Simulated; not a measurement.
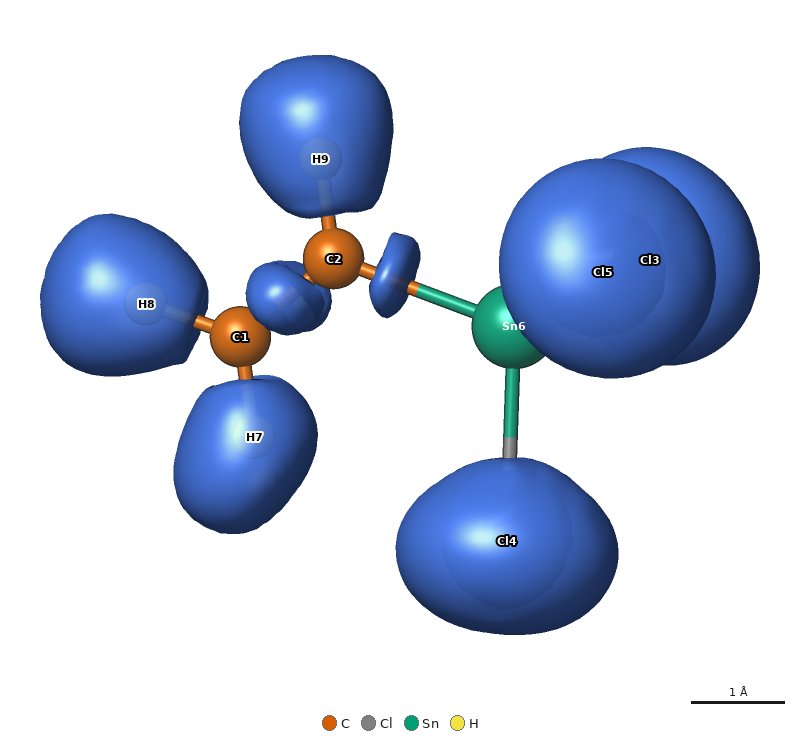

The picture shows: C2H3Cl3Sn (SMILES C=[CH][Sn]([Cl])([Cl])[Cl]). Isosurface of the electron localisation function at 0.8 (blue), seen across its widest extent. Core shells and regions of very low density are left out.

Geometry: PBE0-D4/def2-SVP; core potentials replace the inner electrons of Sn.

Computed with an electronic-structure code, isolated molecule in a Gaussian basis; Kohn-Sham density functional theory, functional PBE0.

```xyz
9

C     0.1946   -1.6912    0.2924
C    -0.3805   -0.5575    0.6938
Cl   -1.9488    2.1918   -1.2581
Cl    1.4264    0.7601   -2.1348
Cl    0.9821    2.8944    0.9402
Sn   -0.0186    1.2370   -0.3611
H     0.8594   -1.7343   -0.5773
H     0.0192   -2.6329    0.8254
H    -1.0453   -0.5138    1.5627
```

**Describe the localisation domains.**

At this value the surface marks out one region between bonded C–C atoms (shared pairs), three regions around hydrogen nuclei, one lobe of the valence shell of C pointing towards Sn (polar bonds) and three regions wrapped around Cl (the valence shell of each).

Values along some short contacts:
C–C (1.33 Å): the ELF peaks at about 0.95 between the atoms (a short, multiple covalent bond). C–Sn (2.11 Å): the ELF peaks at about 0.90 in the valence shell of C, 0.7 Å from its nucleus, and drops to about 0.20 between the two atoms.

Run time: the run behind this (9 atoms in its input) took 9.9 s of wall time on 2 threads of Arm Neoverse V1. The command was `dft run input.yaml --threads 2 --pin off --max-ram 5220MiB --events-out events.jsonl --progress --plain --runs-dir runs`. The host was shared, and the program was a development build.
